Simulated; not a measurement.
AlGeH6OF: several calculations on one system

### Relaxation

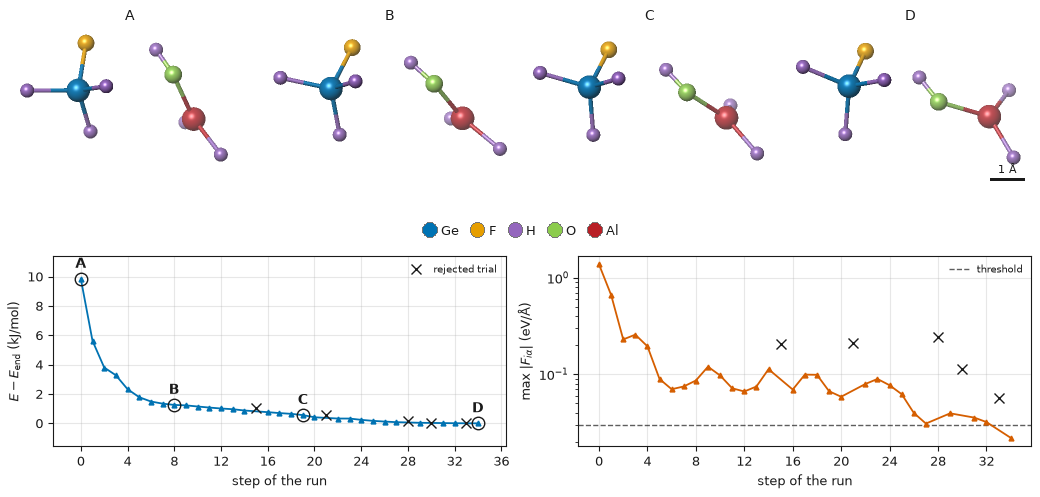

Frames of a relaxation of AlGeH6OF, marked on the history of the run. Style: ball-and-stick. Shown at a tilt.

The run was meant to prepare an end point of a later path (reaction) calculation, from a guessed geometry; whether the relaxed structure still is that end point isn't judged here.

These are results of RKS PBE-D4/def2-SVP, not measurements.

The input:
```yaml
crystal:
  periodic: [false, false, false]
  atoms:
    - { symbol: Ge, position_ang: [0.261421, 0.147029, -0.149278] }
    - { symbol: F, position_ang: [0.255331, -0.396701, 1.488823] }
    - { symbol: H, position_ang: [1.770053, 0.172293, -0.530619] }
    - { symbol: H, position_ang: [-0.372823, 1.551146, -0.217356] }
    - { symbol: H, position_ang: [-0.473846, -0.916956, -1.005782] }
    - { symbol: O, position_ang: [-2.459426, 0.02614, 1.046328] }
    - { symbol: Al, position_ang: [-3.461401, -1.062859, 0.155824] }
    - { symbol: H, position_ang: [-3.42355, -2.634855, 0.440067] }
    - { symbol: H, position_ang: [-4.394403, -0.354627, -0.922701] }
    - { symbol: H, position_ang: [-1.839856, -0.268809, 1.756994] }
basis:
  gaussian: { orbitals: def2-SVP }
hamiltonian:
  xc: pbe
  dispersion: d4
relax:
  f_tol: 0.03
  max_steps: 50
```

Run as
```bash
dft run input.yaml --threads 4 --pin off --max-ram 5120MiB --backend cpu --events-out ev --progress --plain --runs-dir out
```

> Describe the path.

After 29 accepted moves (34 points after the start) the energy has fallen by 9.85 kJ/mol. Largest force component: 1.4 eV/Å at the start, 0.022 eV/Å at the end. The line search rejected the trial steps at points 15, 21, 28, 30, 33 of the run, counted from 0. H8 moves most after the best rigid fit: 1.63 Å. Largest moves by element: H 1.63 Å, O 1.01 Å, Al 0.51 Å, Ge 0.39 Å, F 0.29 Å. Among the contacts that change: Ge1–F2 1.726 → 1.789 Å, Ge1–H5 1.551 → 1.543 Å, O6–H10 0.988 → 0.981 Å, O6–Al7 1.727 → 1.720 Å. Among the angles between lasting bonds that change: Al7–O6–H10 123.1° → 125.8°, H3–Ge1–H5 109.6° → 111.9°. Cost: 44 s on 4 threads of Arm Neoverse V1 (shared host), peak memory 0.16 GiB. From step 0 to 8: H9 moves most (0.69 Å), energy −8.59 kJ/mol. From step 8 to 19: H8 moves most (0.68 Å), energy −0.69 kJ/mol. From step 19 to 34: H8 moves most (0.70 Å), energy −0.56 kJ/mol.

| step | E − E(0), kJ/mol | largest force component, eV/Å | note |
| --- | --- | --- | --- |
| 0 | 0.00 | 1.3766 |  |
| 1 | -4.23 | 0.6639 |  |
| 2 | -6.04 | 0.2298 |  |
| 3 | -6.57 | 0.2576 |  |
| 4 | -7.52 | 0.1947 |  |
| 5 | -8.07 | 0.0893 |  |
| 6 | -8.36 | 0.0700 |  |
| 7 | -8.51 | 0.0748 |  |
| 8 | -8.59 | 0.0862 |  |
| 9 | -8.62 | 0.1199 |  |
| 10 | -8.70 | 0.0972 |  |
| 11 | -8.77 | 0.0716 |  |
| 13 | -8.88 | 0.0747 |  |
| 14 | -8.97 | 0.1130 |  |
| 15 | -8.83 | 0.2036 | rejected |
| 16 | -9.09 | 0.0695 |  |
| 18 | -9.20 | 0.0988 |  |
| 19 | -9.29 | 0.0668 |  |
| 20 | -9.43 | 0.0585 |  |
| 21 | -9.31 | 0.2126 | rejected |
| 23 | -9.52 | 0.0895 |  |
| 24 | -9.61 | 0.0770 |  |
| 25 | -9.68 | 0.0622 |  |
| 26 | -9.73 | 0.0398 |  |
| 28 | -9.68 | 0.2410 | rejected |
| 29 | -9.81 | 0.0394 |  |
| 30 | -9.81 | 0.1146 | rejected |
| 31 | -9.83 | 0.0356 |  |
| 33 | -9.81 | 0.0574 | rejected |
| 34 | -9.85 | 0.0220 |  |

### Relaxation

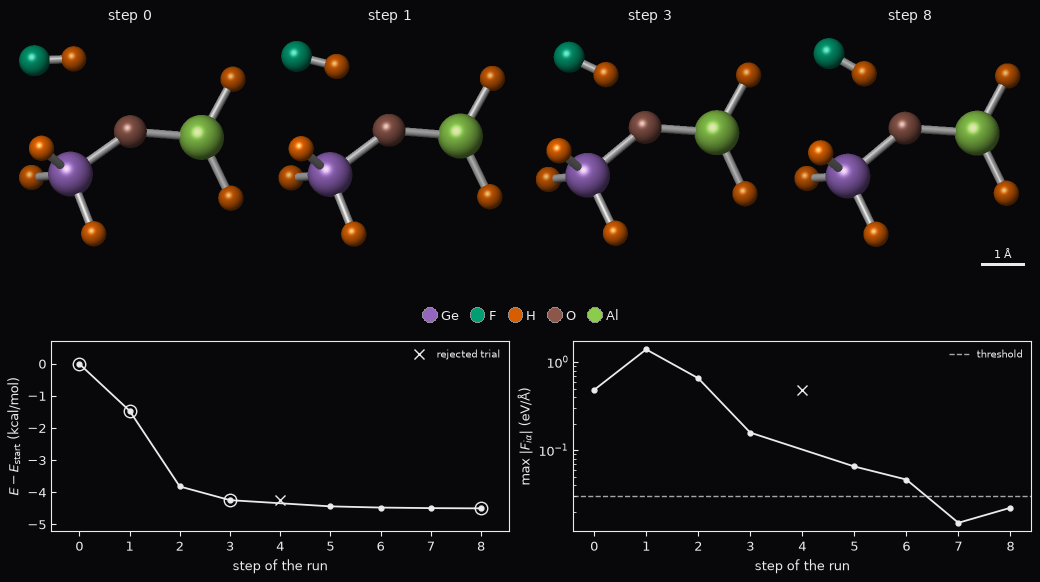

Frames of a relaxation of AlGeH6OF, marked on the history of the run. The picture is a ball-and-stick view, seen at a tilt.

The run was meant to prepare an end point of a later path (reaction) calculation, from a guessed geometry; whether the relaxed structure still is that end point isn't judged here.

Theory: RKS PBE-D4/def2-SVP. Settings: no spin polarisation; force threshold 0.03 eV/Å; at most 50 steps.

Describe the path.

Answer. After 7 accepted moves (8 points after the start) the energy has fallen by 4.50 kcal/mol. Largest force component: 0.48 eV/Å at the start, 0.022 eV/Å at the end. The line search rejected the trial step at point 4 of the run, counted from 0. An H atom moves most after the best rigid fit: 0.43 Å. By element the largest moves are H 0.43 Å, F 0.39 Å, O 0.16 Å, Al 0.15 Å, Ge 0.08 Å. Near-neighbour distances that change, for instance: Ge–O 1.788 → 1.827 Å, F–H 0.933 → 0.962 Å, Al–O 1.725 → 1.735 Å, Al–H 1.603 → 1.597 Å. Bond angles that change, for instance: Ge–O–Al 140.8° → 136.6°. From step 0 to 1: an H atom moves most (0.20 Å), energy −1.46 kcal/mol. From step 1 to 3: the F atom moves most (0.30 Å), energy −2.78 kcal/mol. From step 3 to 8: an H atom moves most (0.15 Å), energy −0.26 kcal/mol.

```json
{"step": "0", "E − E(0), kcal/mol": "0.00", "largest force component, eV/Å": "0.4828", "note": ""}
{"step": "1", "E − E(0), kcal/mol": "-1.46", "largest force component, eV/Å": "1.3901", "note": ""}
{"step": "2", "E − E(0), kcal/mol": "-3.82", "largest force component, eV/Å": "0.6557", "note": ""}
{"step": "3", "E − E(0), kcal/mol": "-4.24", "largest force component, eV/Å": "0.1584", "note": ""}
{"step": "4", "E − E(0), kcal/mol": "-4.24", "largest force component, eV/Å": "0.4783", "note": "rejected"}
{"step": "5", "E − E(0), kcal/mol": "-4.44", "largest force component, eV/Å": "0.0654", "note": ""}
{"step": "6", "E − E(0), kcal/mol": "-4.47", "largest force component, eV/Å": "0.0465", "note": ""}
{"step": "7", "E − E(0), kcal/mol": "-4.49", "largest force component, eV/Å": "0.0150", "note": ""}
{"step": "8", "E − E(0), kcal/mol": "-4.50", "largest force component, eV/Å": "0.0223", "note": ""}
```

Limits of the set-up: the start holds two separate molecules, 2.2 Å apart at their closest, whose relative position is a soft coordinate.

### Path

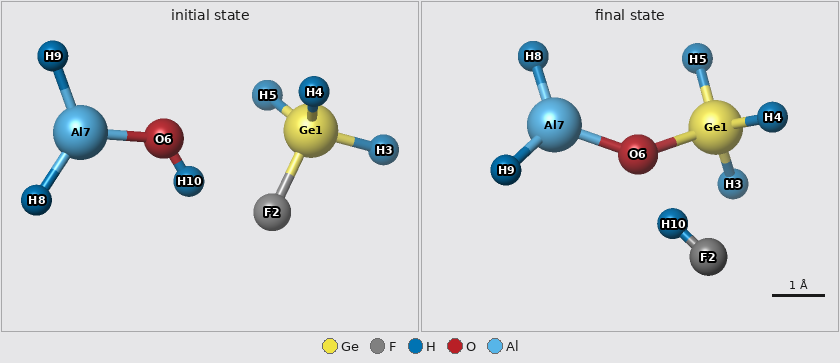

The two relaxed end points of a path for AlGeH6OF. The picture is a ball-and-stick view, seen at a tilt.

Computed with RKS PBE-D4/def2-SVP.

Set-up: 9 movable images; climbing image; force threshold 0.05 eV/Å; iteration limit 60.

Start:
```xyz
10

Ge    0.5737    0.3976   -0.1515
F     0.2281   -0.6962    1.2219
H     2.0935    0.6741   -0.0095
H    -0.2668    1.6742    0.0620
H     0.2486   -0.3815   -1.4434
O    -2.2727   -0.6445    0.3105
Al   -3.9161   -1.1474    0.3811
H    -4.4117   -2.1639    1.5141
H    -4.8543   -0.5276   -0.7475
H    -1.5608   -0.9230    0.9246
```

End:
```xyz
10

Ge   -0.2374    0.0665   -0.4998
F    -0.3892    0.2040    2.5024
H     0.9352   -0.8358   -0.0582
H    -0.0071    1.5626   -0.1963
H    -0.5868   -0.1576   -1.9984
O    -1.7123   -0.4554    0.4443
Al   -3.2602   -1.1508    0.0825
H    -3.6108   -1.4616   -1.4440
H    -4.2008   -1.4131    1.3378
H    -1.0691   -0.0970    1.8921
```

### Predict the minimum-energy path and its barrier.

The highest point, image 6, lies 0.75 eV above the start and 0.62 eV above the end; the end is at +0.13 eV relative to the start. Breaking: Ge1–F2 (1.79 → 2.04 at the top → 3.01 Å), O6–H10 (0.98 → 1.09 at the top → 1.62 Å). Forming: F2–H10 (1.83 → 1.31 at the top → 0.96 Å), Ge1–O6 (3.07 → 2.06 at the top → 1.83 Å). The band is converged. At the top, the vibrational analysis gives one imaginary mode (294i cm⁻¹), as a transition state must have.

Energies of the converged images:

| image | path (Å) | E (eV) |
| --- | --- | --- |
| 0 | 0.00 | 0.000 |
| 1 | 1.29 | 0.006 |
| 2 | 2.59 | 0.017 |
| 3 | 3.88 | 0.042 |
| 4 | 5.17 | 0.105 |
| 5 | 6.46 | 0.249 |
| 6 | 7.75 | 0.753 |
| 7 | 8.05 | 0.596 |
| 8 | 8.36 | 0.317 |
| 9 | 8.66 | 0.161 |
| 10 | 8.96 | 0.131 |

The geometry at the top of the path:

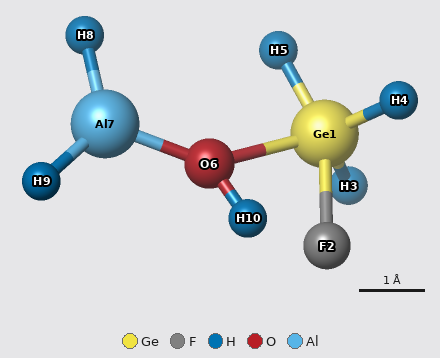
